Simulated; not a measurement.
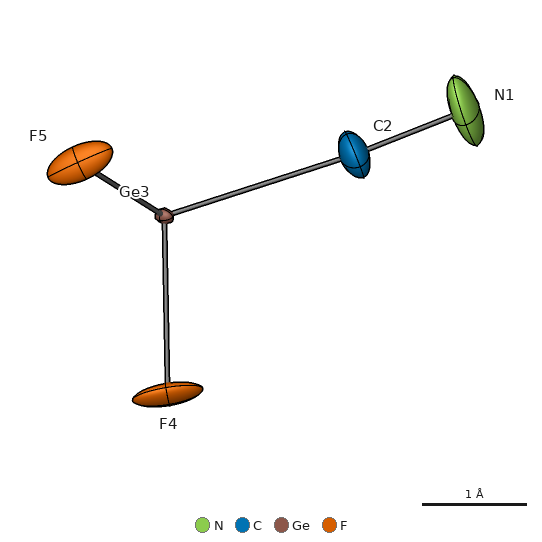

Displacement ellipsoids at the 50 % level, enlarged 2 times, from the internal vibrations of the free molecule (harmonic, no overall translation or rotation; no half-axis is drawn under 0.075 Å). State: neutral, doublet. Vibrations computed with UKS PBE0-D4/def2-TZVP. Temperature: 298 K.

### Which atom moves most?

N1, with U_eq = 0.0083 Å².

List U_eq and the three principal root-mean-square amplitudes for each kind of atom.

```csv
atom,U_eq (Å²),rms amplitudes (Å)
N1,0.0083,"0.045, 0.085, 0.125"
C2,0.0050,"0.045, 0.078, 0.083"
Ge3,0.00075,"0.020, 0.027, 0.034"
"F4, F5",0.0055,"0.033, 0.055, 0.111"
```

The PBE0-D4/def2-TZVP vibrational analysis behind this (5 atoms in its input) took 3 min of wall time on 2 threads (processor not recorded). The program was a development build.
